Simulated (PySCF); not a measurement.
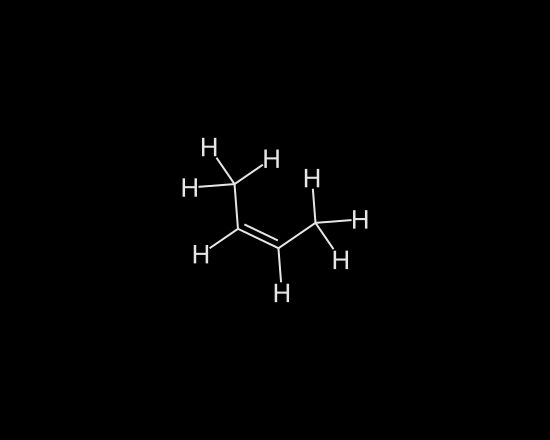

Figure made from data computed with PySCF.

Q: Transcribe the drawing into SMILES.

A: C/C=C\C

Q: Give the formula, hydrogens included.

A: C4H8.

Q: An optimisation with PBE0-D3(BJ)/def2-SVP gave a structure of which point group?

A: C2v.

Time and hardware: the PBE0-D3(BJ)/def2-SVP geometry optimisation behind this (12 atoms in its input) took 32 s (wall time) on one thread (processor not recorded).
